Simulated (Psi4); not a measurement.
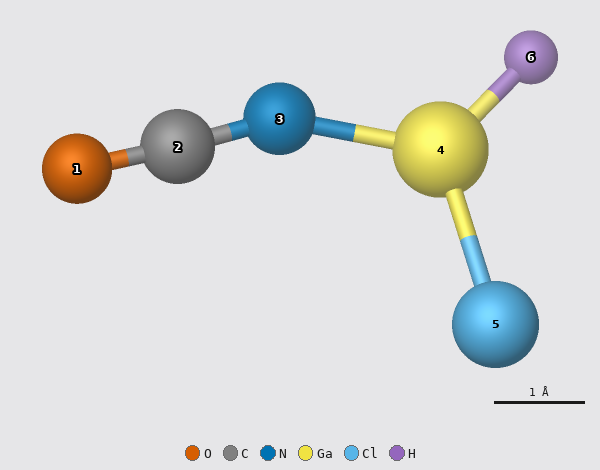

Figure 1. The structure as given in the input (ball-and-stick view, seen at a tilt; atoms are numbered from 1 in the order of the input). Sticks mark near contacts.

## Run report: CHClGaNO (charge +1), single-point calculation

The run: single-point calculation of CHClGaNO, charge +1, multiplicity 2. Method and program: B3LYP/def2-SVPD, UKS (Psi4 1.11).

The geometry was optimised with B3LYP/def2-SVPD.

Input file (chclgano.in):
```
memory 1600 mb

molecule system {
  1 2
  O     -0.875878    -2.692546    -0.751492
  C     -0.746032    -1.556877    -0.494565
  N     -0.672469    -0.377715    -0.242326
  Ga     0.254029     1.112166     0.274552
  Cl     2.353354     0.803567     0.712757
  H     -0.412332     2.495251     0.391502
  symmetry c1
}

set {
  reference uks
}

energy_value = energy('b3lyp/def2-SVPD')
```

Run on 1 thread of Intel Xeon (Granite Rapids), 32 GiB of memory available, shared host.

Run as:
```bash
psi4 -i chclgano.in -o chclgano.out -n 1
```

Output:
```
Psi4 1.11 release

   => Loading Basis Set <=

    Name: DEF2-SVPD
    Role: ORBITAL
    Keyword: BASIS

         ---------------------------------------------------------
                                   SCF
                              UKS Reference
                        1 Threads,   1525 MiB Core
         ---------------------------------------------------------

  ==> Geometry <==

    Molecular point group: c1
    Full point group: C1

    Geometry (in Angstrom), charge = 1, multiplicity = 2:

       Center              X                  Y                   Z               Mass
    ------------   -----------------  -----------------  -----------------  -----------------
         O           -1.332031198987    -2.966422566895    -0.907341812357    15.994914619570
         C           -1.202185198987    -1.830753566895    -0.650414812357    12.000000000000
         N           -1.128622198987    -0.651591566895    -0.398175812357    14.003074004430
         GA          -0.202124198987     0.838289433105     0.118702187643    68.925573500000
         CL           1.897200801013     0.529690433105     0.556907187643    34.968852682000
         H           -0.868485198987     2.221374433105     0.235652187643     1.007825032230

  Running in c1 symmetry.

  Rotational constants: A =      0.17349  B =      0.04456  C =      0.03545 [cm^-1]
  Rotational constants: A =   5201.22565  B =   1335.88895  C =   1062.89400 [MHz]
  Nuclear repulsion =  371.896798888098658

  Charge       = 1
  Multiplicity = 2
  Electrons    = 69
  Nalpha       = 35
  Nbeta        = 34

  ==> Algorithm <==

  SCF Algorithm Type is DF.
  DIIS enabled.
  MOM disabled.
  Fractional occupation disabled.
  Guess Type is SAD.
  Energy threshold   = 1.00e-06
  Density threshold  = 1.00e-06
  Integral threshold = 1.00e-12

  ==> Primary Basis <==

  Basis Set: DEF2-SVPD
    Blend: DEF2-SVPD
    Number of shells: 54
    Number of basis functions: 136
    Number of Cartesian functions: 148
    Spherical Harmonics?: true
    Max angular momentum: 2

  ==> DFT Potential <==

   => LibXC <=

    Version 7.1.2

   => Composite Functional: B3LYP <=

    B3LYP Hyb-GGA Exchange-Correlation Functional

    Deriv               =              1
    GGA                 =           TRUE
    Meta                =          FALSE

    Exchange Hybrid     =           TRUE
    MP2 Hybrid          =          FALSE

   => Exchange Functionals <=

    0.0800   Slater exchange
    0.7200         Becke 88

   => Exact (HF) Exchange <=

    0.2000               HF

   => Correlation Functionals <=

    0.1900   Vosko, Wilk & Nusair (VWN5_RPA)
    0.8100   Lee, Yang & Parr

   => LibXC Density Thresholds  <==

    XC_HYB_GGA_XC_B3LYP:  1.00E-15

   => Molecular Quadrature <=

    Radial Scheme          =       TREUTLER
    Pruning Scheme         =           NONE
    Nuclear Scheme         =       TREUTLER

    Blocking Scheme        =         OCTREE
    BS radius alpha        =              1
    Pruning alpha          =              1
    Radial Points          =             75
    Spherical Points       =            302
    Total Points           =         131168
    Total Blocks           =           1067
    Max Points             =            256
    Max Functions          =            129
    Weights Tolerance      =       1.00E-15

   => Loading Basis Set <=

    Name: (DEF2-SVPD AUX)
    Role: JKFIT
    Keyword: DF_BASIS_SCF

  ==> Integral Setup <==

  DFHelper Memory: AOs need 0.092 GiB; user supplied 0.724 GiB.
  SCF_SUBTYPE=INCORE selected. In-core MEM_DF algorithm will be used.
  Using in-core AOs.

  ==> MemDFJK: Density-Fitted J/K Matrices <==

    J tasked:                   Yes
    K tasked:                   Yes
    wK tasked:                   No
    Memory [MiB]:               740
    Algorithm:                 Core
    Schwarz Cutoff:           1E-12
    Mask sparsity (%):       4.4766
    Fitting Condition:        1E-10

   => Auxiliary Basis Set <=

  Basis Set: (DEF2-SVPD AUX)
    Blend: DEF2-UNIVERSAL-JKFIT
    Number of shells: 179
    Number of basis functions: 641
    Number of Cartesian functions: 821
    Spherical Harmonics?: true
    Max angular momentum: 5

  Cached 100.0% of DFT collocation blocks in 0.394 [GiB].

  Minimum eigenvalue in the overlap matrix is 1.7628554241E-04.
  Reciprocal condition number of the overlap matrix is 2.3911869304E-05.
    Using symmetric orthogonalization.

  ==> Pre-Iterations <==

  SCF Guess: Superposition of Atomic Densities via on-the-fly atomic UHF (no occupation information).

   -------------------------
    Irrep   Nso     Nmo
   -------------------------
     A        136     136
   -------------------------
    Total     136     136
   -------------------------

  ==> Iterations <==

                           Total Energy        Delta E     RMS |[F,P]|

   @DF-UKS iter SAD: -2549.79069699219917   -2.54979e+03   0.00000e+00
   @DF-UKS iter   1: -2550.89784180626566   -1.10714e+00   2.00189e-02 ADIIS/DIIS
   @DF-UKS iter   2: -2499.93308144581351    5.09648e+01   7.08620e-02 ADIIS/DIIS
   @DF-UKS iter   3: -2551.57151109737197   -5.16384e+01   1.64805e-02 ADIIS/DIIS
   @DF-UKS iter   4: -2552.57578366621010   -1.00427e+00   7.01253e-03 ADIIS/DIIS
   @DF-UKS iter   5: -2552.87246070045194   -2.96677e-01   3.18156e-03 ADIIS/DIIS
   @DF-UKS iter   6: -2552.88066635956920   -8.20566e-03   2.47563e-03 ADIIS/DIIS
   @DF-UKS iter   7: -2552.95127679813140   -7.06104e-02   1.68502e-03 ADIIS/DIIS
   @DF-UKS iter   8: -2552.98642942817605   -3.51526e-02   5.47940e-04 ADIIS/DIIS
   @DF-UKS iter   9: -2552.99033020315619   -3.90077e-03   2.03265e-04 ADIIS/DIIS
   @DF-UKS iter  10: -2552.99073606124375   -4.05858e-04   7.40412e-05 DIIS
   @DF-UKS iter  11: -2552.99082507071353   -8.90095e-05   4.05130e-05 DIIS
   @DF-UKS iter  12: -2552.99085183948409   -2.67688e-05   2.99347e-05 DIIS
   @DF-UKS iter  13: -2552.99086153189137   -9.69241e-06   2.27236e-05 DIIS
   @DF-UKS iter  14: -2552.99086762121806   -6.08933e-06   1.48384e-05 DIIS
   @DF-UKS iter  15: -2552.99087130368662   -3.68247e-06   1.71710e-06 DIIS
   @DF-UKS iter  16: -2552.99087132966406   -2.59774e-08   9.29319e-07 DIIS
  Energy and wave function converged.

  ==> Post-Iterations <==

   Electrons on quadrature grid:
      Nalpha   =   34.9999977759 ; deviation = -2.224e-06
      Nbeta    =   33.9999975347 ; deviation = -2.465e-06
      Ntotal   =   68.9999953105 ; deviation = -4.689e-06

   @Spin Contamination Metric:   1.341992088E-02
   @S^2 Expected:                7.500000000E-01
   @S^2 Observed:                7.634199209E-01
   @S   Expected:                5.000000000E-01
   @S   Observed:                5.000000000E-01

    Orbital Energies [Eh]
    ---------------------

    Alpha Occupied:

       1A   -372.798676     2A   -101.754490     3A    -46.178188
       4A    -40.945081     5A    -40.942089     6A    -40.941147
       7A    -19.470200     8A    -14.638588     9A    -10.587594
      10A     -9.704454    11A     -7.473165    12A     -7.466642
      13A     -7.463142    14A     -5.768100    15A     -4.057727
      16A     -4.051739    17A     -4.048129    18A     -1.363114
      19A     -1.207370    20A     -1.116143    21A     -1.107452
      22A     -1.106691    23A     -1.103438    24A     -1.103250
      25A     -1.039353    26A     -0.814734    27A     -0.755255
      28A     -0.733418    29A     -0.718275    30A     -0.645719
      31A     -0.607755    32A     -0.578679    33A     -0.577131
      34A     -0.554159    35A     -0.548916

    Alpha Virtual:

      36A     -0.273223    37A     -0.255357    38A     -0.205758
      39A     -0.176892    40A     -0.163018    41A     -0.142391
      42A     -0.111805    43A     -0.087860    44A     -0.084330
      45A     -0.067596    46A     -0.063821    47A     -0.056451
      48A     -0.046887    49A     -0.043997    50A     -0.034271
      51A     -0.029361    52A     -0.012675    53A     -0.008052
      54A      0.001863    55A      0.018480    56A      0.041242
      57A      0.049200    58A      0.061435    59A      0.064951
      60A      0.076111    61A      0.081615    62A      0.084298
      63A      0.117722    64A      0.127169    65A      0.138883
      66A      0.155761    67A      0.161046    68A      0.176799
      69A      0.193020    70A      0.206424    71A      0.227290
      72A      0.249332    73A      0.264603    74A      0.285016
      75A      0.292276    76A      0.323658    77A      0.330779
      78A      0.346490    79A      0.370310    80A      0.371892
      81A      0.391367    82A      0.407408    83A      0.432239
      84A      0.441643    85A      0.456895    86A      0.479250
      87A      0.485874    88A      0.493783    89A      0.538171
      90A      0.570177    91A      0.608099    92A      0.613856
      93A      0.628757    94A      0.716375    95A      0.744141
      96A      0.748139    97A      0.750331    98A      0.778847
      99A      0.791410   100A      0.842462   101A      0.846703
     102A      0.910008   103A      0.962473   104A      1.025512
     105A      1.028982   106A      1.079584   107A      1.136194
     108A      1.191228   109A      1.263779   110A      1.283000
     111A      1.348830   112A      1.400946   113A      1.497394
     114A      1.512477   115A      1.522944   116A      1.561695
     117A      1.598908   118A      1.638219   119A      1.728007
     120A      1.752554   121A      1.893297   122A      1.931594
     123A      1.953988   124A      2.072839   125A      2.119048
     126A      2.130174   127A      2.287418   128A      2.310721
     129A      2.433351   130A      2.565828   131A      2.566535
     132A      2.594443   133A      3.170324   134A      3.194951
     135A      3.232117   136A      3.725358

    Beta Occupied:

       1A   -372.798737     2A   -101.751818     3A    -46.178040
       4A    -40.945056     5A    -40.941941     6A    -40.941001
       7A    -19.461901     8A    -14.628824     9A    -10.589920
      10A     -9.701976    11A     -7.467424    12A     -7.462506
      13A     -7.461580    14A     -5.767930    15A     -4.057704
      16A     -4.051447    17A     -4.047879    18A     -1.348057
      19A     -1.185531    20A     -1.114105    21A     -1.106648
      22A     -1.105432    23A     -1.103533    24A     -1.103280
      25A     -1.023031    26A     -0.805039    27A     -0.744842
      28A     -0.713956    29A     -0.697524    30A     -0.637336
      31A     -0.568731    32A     -0.568113    33A     -0.547386
      34A     -0.527196

    Beta Virtual:

      35A     -0.483874    36A     -0.273716    37A     -0.247996
      38A     -0.191621    39A     -0.174346    40A     -0.156192
      41A     -0.140830    42A     -0.111062    43A     -0.083551
      44A     -0.081403    45A     -0.066820    46A     -0.063493
      47A     -0.051777    48A     -0.046065    49A     -0.040638
      50A     -0.033030    51A     -0.027044    52A     -0.012071
      53A     -0.006611    54A      0.003868    55A      0.020493
      56A      0.043033    57A      0.050161    58A      0.064673
      59A      0.065973    60A      0.080164    61A      0.082245
      62A      0.086772    63A      0.118517    64A      0.127511
      65A      0.142748    66A      0.156191    67A      0.163850
      68A      0.179679    69A      0.195105    70A      0.208997
      71A      0.228770    72A      0.253505    73A      0.266622
      74A      0.292342    75A      0.297263    76A      0.324173
      77A      0.333826    78A      0.347428    79A      0.369755
      80A      0.374679    81A      0.393840    82A      0.408518
      83A      0.435635    84A      0.441666    85A      0.459883
      86A      0.482273    87A      0.487236    88A      0.496173
      89A      0.541305    90A      0.572532    91A      0.609276
      92A      0.619213    93A      0.634831    94A      0.722290
      95A      0.751297    96A      0.756470    97A      0.764642
      98A      0.789546    99A      0.794957   100A      0.845893
     101A      0.862476   102A      0.918457   103A      0.972690
     104A      1.031758   105A      1.038417   106A      1.099187
     107A      1.144868   108A      1.197168   109A      1.272913
     110A      1.287109   111A      1.362548   112A      1.408593
     113A      1.494996   114A      1.512396   115A      1.519470
     116A      1.561737   117A      1.603392   118A      1.641453
     119A      1.730322   120A      1.755767   121A      1.893429
     122A      1.931290   123A      1.958752   124A      2.074241
     125A      2.151946   126A      2.165190   127A      2.286968
     128A      2.315950   129A      2.455025   130A      2.590519
     131A      2.592590   132A      2.602944   133A      3.183350
     134A      3.198132   135A      3.247592   136A      3.731534

    Final Occupation by Irrep:
              A
    DOCC [    34 ]
    SOCC [     1 ]
    NA   [    35 ]
    NB   [    34 ]

  @DF-UKS Final Energy: -2552.99087132966406

   => Energetics <=

    Nuclear Repulsion Energy =            371.8967988880986582
    One-Electron Energy =               -4271.8626238245415152
    Two-Electron Energy =                1447.0545675439736897
    DFT Exchange-Correlation Energy =    -100.0796139371948783
    Empirical Dispersion Energy =           0.0000000000000000
    VV10 Nonlocal Energy =                  0.0000000000000000
    Total Energy =                      -2552.9908713296645146

  UHF NO Occupations:
  HONO-2 :   33  A 1.9980936
  HONO-1 :   34  A 1.9959408
  HONO-0 :   35  A 1.0000000
  LUNO+0 :   36  A 0.0040592
  LUNO+1 :   37  A 0.0019064
  LUNO+2 :   38  A 0.0002103
  LUNO+3 :   39  A 0.0001911

Computation Completed

Properties will be evaluated at   0.000000,   0.000000,   0.000000 [a0]

Properties computed using the SCF density matrix

 Multipole Moments:

 ------------------------------------------------------------------------------------
     Multipole            Electronic (a.u.)      Nuclear  (a.u.)        Total (a.u.)
 ------------------------------------------------------------------------------------

 L = 1.  Multiply by 2.5417464519 to convert [e a0] to [Debye]
 Dipole X            :          0.6306607           -1.2314172           -0.6007565
 Dipole Y            :          3.8226205           -3.9003166           -0.0776961
 Dipole Z            :          0.9102582           -1.0688515           -0.1585933
 Magnitude           :                                                    0.6261764

 ------------------------------------------------------------------------------------

	total time  =         13 seconds =       0.22 minutes

    Psi4 run time: 0:00:12.74
```

Results in brief:

| quantity | value |
| --- | --- |
| outcome | converged |
| total energy | −2552.990871 hartree |
| basis functions | 136 |
| ⟨S²⟩ | 0.763 |
| wall time | 14 s |
| peak memory | 0.71 GiB |
